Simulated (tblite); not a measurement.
Geometry relaxation of C$_{3}$H$_{4}$O$_{3}$S$_{2}$Si

System: C$_{3}$H$_{4}$O$_{3}$S$_{2}$Si, SMILES O=C(O)[Si]1(O)SC=CS1.
Method: GFN2-xTB geometry optimisation, gas phase (tblite 0.8.0).

It belongs to a series of runs on one base structure; here: H on Si replaced by COOH.

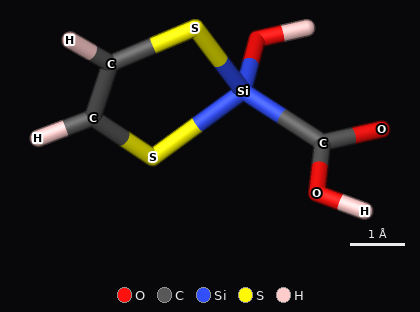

**Figure 1.** The structure as given in the input (stick view, seen at a tilt).

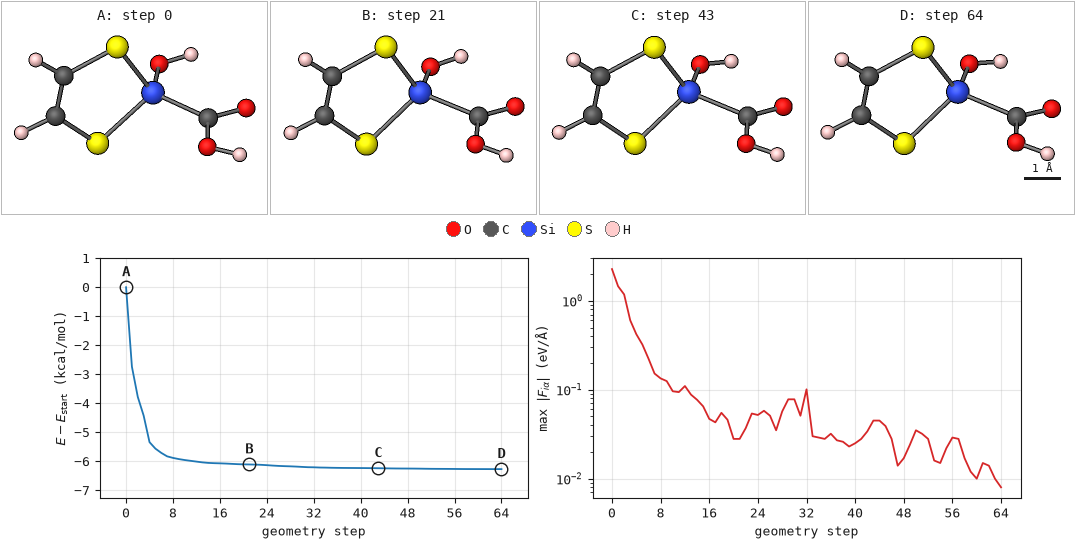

**Figure 2.** Frames of the relaxation (ball-and-stick view, seen at a tilt) above the curves, on which the letters mark them (steps are counted from 0).

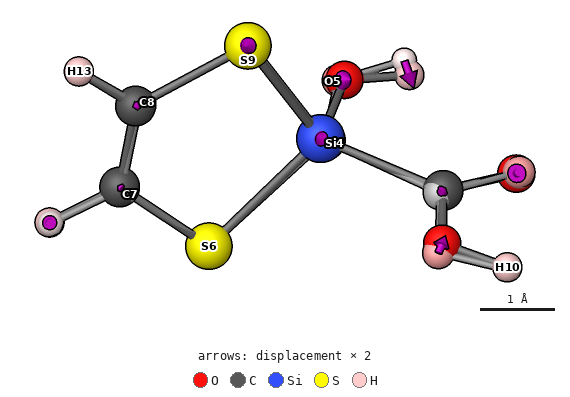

**Figure 3.** Start (faint) and end (solid) with the displacements as pink arrows, magnified 2 times (ball-and-stick view, seen at a tilt). The two geometries are laid on each other by the best rigid fit. Over 64 geometry steps the energy falls by 6.27 kcal/mol. Largest force component: 2.3 eV/Å at the start, 0.008 eV/Å at the end. The atom that moves furthest after the best rigid fit is H11 (0.21 Å). By element the largest moves are H 0.21 Å, O 0.19 Å, S 0.14 Å, Si 0.12 Å, C 0.08 Å. Distances before and after: C2–O3 1.369 → 1.323 Å, Si4–O5 1.650 → 1.617 Å, C2–Si4 1.887 → 1.915 Å, O1–C2 1.230 → 1.207 Å. Among the angles that change: C2–Si4–O5 116.2° → 105.6°, Si4–O5–H11 114.3° → 122.2°, C2–O3–H10 105.9° → 111.5°. (Atoms are counted from 1 in the order of the input.)

The input and output of the run follow.

Input file
```
{"job": {"kind": "relax", "xc": "GFN2-xTB", "basis": "xTB"}, "charge": 0, "multiplicity": 1}
O      2.900900     1.037200     0.269200
C      2.031300     0.179300     0.124500
O      2.366600    -1.137300     0.294500
Si     0.274800     0.723000    -0.298400
O      0.070900     2.322400    -0.650100
S     -0.623300    -0.453900    -1.856900
C     -1.997500    -1.040800    -0.981200
C     -2.203800    -0.761500     0.322600
S     -1.122300     0.211200     1.261900
H      3.310800    -1.144800     0.508600
H      0.792800     2.891300    -0.351100
H     -2.710900    -1.665600    -1.518200
H     -3.094700    -1.160000     0.828100
```

The first line tells a small driver script what to run in tblite; the rest is the geometry in Å.

Launch command:
```bash
OMP_NUM_THREADS=1 python <driver script> task.json out
```

What the program printed
```
step      E/eV     max force
  0    -787.38214    2.324
  1    -787.50098    2.006
  2    -787.54607    1.180
  3    -787.57403    0.617
  4    -787.61367    0.539
  5    -787.62330    0.332
  6    -787.62966    0.244
  7    -787.63486    0.184
  8    -787.63719    0.152
  9    -787.63896    0.127
 10    -787.64037    0.099
 11    -787.64155    0.113
 12    -787.64271    0.123
 13    -787.64386    0.098
 14    -787.64465    0.090
 15    -787.64506    0.070
 16    -787.64531    0.048
 17    -787.64564    0.045
 18    -787.64609    0.055
 19    -787.64653    0.047
 20    -787.64682    0.038
 21    -787.64699    0.039
 22    -787.64718    0.047
 23    -787.64752    0.062
 24    -787.64805    0.079
 25    -787.64866    0.078
 26    -787.64916    0.057
 27    -787.64952    0.038
 28    -787.64979    0.058
 29    -787.65016    0.079
 30    -787.65064    0.080
 31    -787.65109    0.059
 32    -787.65123    0.127
 33    -787.65157    0.038
 34    -787.65170    0.037
 35    -787.65193    0.031
 36    -787.65207    0.033
 37    -787.65218    0.030
 38    -787.65224    0.026
 39    -787.65229    0.026
 40    -787.65235    0.033
 41    -787.65243    0.037
 42    -787.65252    0.037
 43    -787.65262    0.045
 44    -787.65275    0.046
 45    -787.65289    0.040
 46    -787.65300    0.029
 47    -787.65306    0.015
 48    -787.65310    0.018
 49    -787.65315    0.026
 50    -787.65325    0.035
 51    -787.65339    0.033
 52    -787.65350    0.030
 53    -787.65356    0.018
 54    -787.65360    0.017
 55    -787.65364    0.022
 56    -787.65371    0.030
 57    -787.65379    0.029
 58    -787.65385    0.017
 59    -787.65387    0.015
 60    -787.65389    0.012
 61    -787.65391    0.016
 62    -787.65393    0.014
 63    -787.65395    0.010
 64    -787.65396    0.008
```

Trajectory as extended XYZ (Å, eV, eV/Å), 8 of the 65 frames kept, from step=0 to step=64
```
13
Properties=species:S:1:pos:R:3:forces:R:3 step=0 energy=-787.38214
O     2.9009    1.0372    0.2692   -1.2130  -0.9190  -0.2260
C     2.0313    0.1793    0.1245    2.2690  -0.0760   0.4990
O     2.3666   -1.1373    0.2945   -0.8200   1.6810  -0.3170
Si    0.2748    0.7230   -0.2984   -1.4220   0.2080  -0.3380
O     0.0709    2.3224   -0.6501    1.0670  -0.8590   0.5070
S    -0.6233   -0.4539   -1.8569    0.2690  -0.0110  -0.4620
C    -1.9975   -1.0408   -0.9812   -0.6050  -0.0120   1.1470
C    -2.2038   -0.7615    0.3226   -0.4880  -0.6130  -0.9860
S    -1.1223    0.2112    1.2619    0.0620   0.0820   0.4780
H     3.3108   -1.1448    0.5086    0.1260  -0.2350   0.0560
H     0.7928    2.8913   -0.3511   -0.3730   0.0540  -0.2450
H    -2.7109   -1.6656   -1.5182    0.4510   0.3200   0.0210
H    -3.0947   -1.1600    0.8281    0.6780   0.3810  -0.1340
13
Properties=species:S:1:pos:R:3:forces:R:3 step=9 energy=-787.63896
O     2.8779    1.0953    0.2556    0.0280  -0.0220   0.0050
C     2.0555    0.2216    0.1311   -0.0160   0.0840   0.0000
O     2.3296   -1.0655    0.2785    0.0020   0.0630   0.0120
Si    0.2406    0.6639   -0.2822   -0.1250   0.0180  -0.0140
O     0.1609    2.2389   -0.6278   -0.0100   0.0230  -0.0540
S    -0.6275   -0.4650   -1.8852    0.0170   0.0040   0.0750
C    -2.0030   -1.0391   -0.9703   -0.0030   0.0050   0.0010
C    -2.2100   -0.7710    0.3142   -0.0020  -0.0070   0.0170
S    -1.1369    0.1912    1.3013    0.0100  -0.0730  -0.0180
H     3.2680   -1.1930    0.5027    0.0400  -0.0610  -0.0010
H     0.7925    2.9080   -0.3681    0.0550  -0.0640  -0.0020
H    -2.6823   -1.6462   -1.5437    0.0040   0.0320  -0.0080
H    -3.0697   -1.1386    0.8474    0.0000  -0.0040  -0.0140
13
Properties=species:S:1:pos:R:3:forces:R:3 step=18 energy=-787.64609
O     2.8824    1.1153    0.2526   -0.0130  -0.0360   0.0010
C     2.0542    0.2461    0.1394   -0.0350   0.0020  -0.0110
O     2.3177   -1.0446    0.2845   -0.0050   0.0550   0.0020
Si    0.2309    0.6712   -0.2733   -0.0390  -0.0180   0.0040
O     0.1628    2.2427   -0.6471    0.0180  -0.0060   0.0360
S    -0.6194   -0.4720   -1.8724   -0.0150   0.0010   0.0480
C    -2.0054   -1.0385   -0.9685    0.0030   0.0070   0.0100
C    -2.2137   -0.7819    0.3186    0.0070  -0.0080  -0.0250
S    -1.1290    0.1587    1.3154    0.0050  -0.0170  -0.0440
H     3.2561   -1.1979    0.4919    0.0380  -0.0010   0.0090
H     0.8277    2.8758   -0.3777    0.0120  -0.0070  -0.0300
H    -2.6889   -1.6287   -1.5547    0.0010   0.0210   0.0120
H    -3.0798   -1.1458    0.8449    0.0220   0.0070  -0.0120
13
Properties=species:S:1:pos:R:3:forces:R:3 step=27 energy=-787.64952
O     2.8586    1.1306    0.2430    0.0330  -0.0170  -0.0050
C     2.0410    0.2492    0.1424    0.0040   0.0140   0.0000
O     2.3236   -1.0351    0.2973    0.0070   0.0350  -0.0090
Si    0.2190    0.6697   -0.2609   -0.0040  -0.0190  -0.0150
O     0.1618    2.2490   -0.6037   -0.0100  -0.0180   0.0210
S    -0.6163   -0.4799   -1.8651   -0.0280   0.0250   0.0000
C    -2.0135   -1.0363   -0.9750   -0.0020   0.0100   0.0230
C    -2.2148   -0.7939    0.3154   -0.0200   0.0030   0.0080
S    -1.1254    0.1262    1.3233    0.0040   0.0140  -0.0120
H     3.2674   -1.1715    0.4936    0.0200  -0.0040   0.0170
H     0.8873    2.8500   -0.4334   -0.0010  -0.0300  -0.0100
H    -2.7120   -1.6042   -1.5650    0.0280   0.0020  -0.0070
H    -3.0810   -1.1535    0.8416   -0.0310  -0.0150  -0.0090
13
Properties=species:S:1:pos:R:3:forces:R:3 step=37 energy=-787.65218
O     2.8585    1.1432    0.2268    0.0010  -0.0120  -0.0270
C     2.0479    0.2539    0.1379   -0.0150   0.0000   0.0230
O     2.3430   -1.0252    0.3063    0.0060   0.0170   0.0020
Si    0.2165    0.6580   -0.2489   -0.0060  -0.0030   0.0050
O     0.1549    2.2453   -0.5511    0.0080  -0.0030  -0.0040
S    -0.6333   -0.4625   -1.8670   -0.0040  -0.0010   0.0020
C    -2.0259   -1.0294   -0.9777    0.0000   0.0020   0.0010
C    -2.2281   -0.7979    0.3146   -0.0050   0.0000  -0.0070
S    -1.1345    0.1125    1.3274    0.0050   0.0010  -0.0030
H     3.2873   -1.1495    0.5094    0.0180  -0.0060   0.0020
H     0.9246    2.8104   -0.4849   -0.0030   0.0060   0.0080
H    -2.7194   -1.5954   -1.5750   -0.0010   0.0010   0.0000
H    -3.0958   -1.1630    0.8356   -0.0050  -0.0030  -0.0040
13
Properties=species:S:1:pos:R:3:forces:R:3 step=46 energy=-787.65300
O     2.8597    1.1460    0.1892    0.0040  -0.0160  -0.0090
C     2.0505    0.2521    0.1416   -0.0170  -0.0010  -0.0140
O     2.3551   -1.0215    0.3322   -0.0020   0.0280  -0.0060
Si    0.2154    0.6522   -0.2374   -0.0090  -0.0020   0.0090
O     0.1610    2.2395   -0.5414   -0.0070  -0.0040   0.0050
S    -0.6382   -0.4547   -1.8640    0.0060  -0.0110   0.0030
C    -2.0321   -1.0258   -0.9800    0.0030   0.0020  -0.0020
C    -2.2379   -0.7985    0.3124    0.0020  -0.0070  -0.0100
S    -1.1443    0.1043    1.3316    0.0110   0.0100  -0.0020
H     3.3059   -1.1376    0.5090    0.0080  -0.0050   0.0140
H     0.9331    2.8028   -0.4870   -0.0020  -0.0080   0.0110
H    -2.7245   -1.5908   -1.5794    0.0000   0.0050  -0.0090
H    -3.1080   -1.1676    0.8269    0.0020   0.0070   0.0100
13
Properties=species:S:1:pos:R:3:forces:R:3 step=55 energy=-787.65364
O     2.8612    1.1462    0.1456    0.0050  -0.0030   0.0000
C     2.0522    0.2509    0.1330   -0.0090   0.0010  -0.0100
O     2.3624   -1.0165    0.3513   -0.0020   0.0190   0.0020
Si    0.2136    0.6455   -0.2307   -0.0040   0.0020   0.0110
O     0.1584    2.2344   -0.5257   -0.0010   0.0000   0.0060
S    -0.6337   -0.4603   -1.8600   -0.0030  -0.0080  -0.0070
C    -2.0354   -1.0233   -0.9827    0.0040   0.0010  -0.0020
C    -2.2429   -0.7992    0.3101   -0.0030   0.0020  -0.0090
S    -1.1503    0.0997    1.3340    0.0220  -0.0020  -0.0030
H     3.3158   -1.1235    0.5201    0.0070  -0.0130   0.0070
H     0.9367    2.7897   -0.4763   -0.0010   0.0060   0.0020
H    -2.7278   -1.5797   -1.5901   -0.0070  -0.0050   0.0120
H    -3.1146   -1.1634    0.8251   -0.0080   0.0000  -0.0080
13
Properties=species:S:1:pos:R:3:forces:R:3 step=64 energy=-787.65396
O     2.8649    1.1469    0.1201    0.0020  -0.0050   0.0000
C     2.0553    0.2519    0.1256   -0.0010  -0.0010   0.0000
O     2.3649   -1.0118    0.3634   -0.0010   0.0020   0.0010
Si    0.2145    0.6419   -0.2305   -0.0010   0.0000   0.0030
O     0.1551    2.2332   -0.5126   -0.0020  -0.0010  -0.0020
S    -0.6315   -0.4665   -1.8603    0.0010   0.0040  -0.0020
C    -2.0371   -1.0221   -0.9848    0.0060  -0.0050   0.0000
C    -2.2441   -0.7979    0.3080   -0.0060   0.0040  -0.0040
S    -1.1456    0.0909    1.3346    0.0030  -0.0060  -0.0020
H     3.3187   -1.1204    0.5303    0.0010  -0.0010   0.0020
H     0.9342    2.7881   -0.4687   -0.0040   0.0020  -0.0040
H    -2.7327   -1.5774   -1.5896    0.0000   0.0050  -0.0020
H    -3.1210   -1.1562    0.8182    0.0010   0.0000   0.0080
```

Summary

```tsv
quantity	value
outcome	converged
total energy	−787.6540 eV
hardware	1 CPU thread, shared host
wall time	0.95 s
peak memory	0.18 GiB
```

Hardware: one thread of Arm Neoverse N1. The machine was shared with other jobs.
